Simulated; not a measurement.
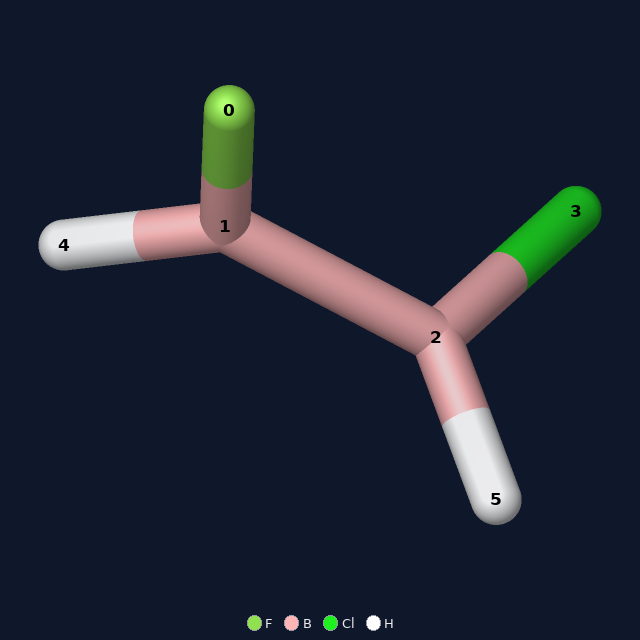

The structure as it stands in the input. Atoms are numbered from 0, in the order of the input.

Input file:

```yaml
crystal:
  periodic: [false, false, false]
  atoms:
    - {symbol: F, position_ang: [1.399573, -1.313591, -0.267420]}
    - {symbol: B, position_ang: [0.803847, -0.134094, -0.366033]}
    - {symbol: B, position_ang: [-0.636644, 0.183762, 0.464239]}
    - {symbol: Cl, position_ang: [-2.143563, -0.114168, -0.364007]}
    - {symbol: H, position_ang: [1.341894, 0.675003, -1.078787]}
    - {symbol: H, position_ang: [-0.723006, 0.638988, 1.565808]}
basis:
  gaussian: {orbitals: "6-31G*"}
hamiltonian: {xc: {name: BLYP}}
md: {timestep: 1 fs, n_steps: 50, ensemble: nve, temperature: 1500, initial_velocities: maxwell_boltzmann, seed: 104}
```

Command:

```sh
dft run in.yaml --threads 2 --pin off --events-out ev --progress --plain --max-ram 4352MiB
```

What the program printed (its end):

```
mean field -16623.86430997 eV, -610.9157453315 hartree, gradient 1.0e-5 eV, S^2 0.000000; 1 other end points of the search recorded, 0 dependent functions left out
the calculation of the forces begins
reference -16623.86457661 eV, -610.9157551302 hartree; 19, 19 occupied and 49, 49 virtual orbitals, 725 factors
md step    50: t =    50.00 fs  T =   627.6 K  F+E_penalty+E_count = -16623.86430997 eV  E_kin = 0.324487 eV  conserved = -16623.53982333 eV  (26 SCF iters)
Total energy: -16623.86457661 eV, -610.9157551302 hartree
Atom 0 at     1.718159    -1.323338    -0.167640 Å, force    -0.744433     1.416404    -0.572286 eV/Å
Atom 1 at     0.975876    -0.182078    -0.432062 Å, force    -1.357103    -2.022925     0.979459 eV/Å
Atom 2 at    -0.665509    -0.053790     0.194593 Å, force     1.330368    -0.294006     0.251030 eV/Å
Atom 3 at    -2.373954    -0.010696    -0.320902 Å, force     0.824072     0.003365     0.253342 eV/Å
Atom 4 at     1.496401     0.819825    -0.701280 Å, force     0.924161     0.798382    -0.437955 eV/Å
Atom 5 at    -0.314881     0.101075     1.391567 Å, force    -0.977065     0.098780    -0.473590 eV/Å
Dipole moment:     0.013745     0.103460    -0.017461 e Å
```

Self-consistency was reached.

Cost: the run behind this (6 atoms in its input) took 15 s (wall time) on 2 threads of AMD EPYC 9B45. The host was shared, so the time is rough. The program was a development build.
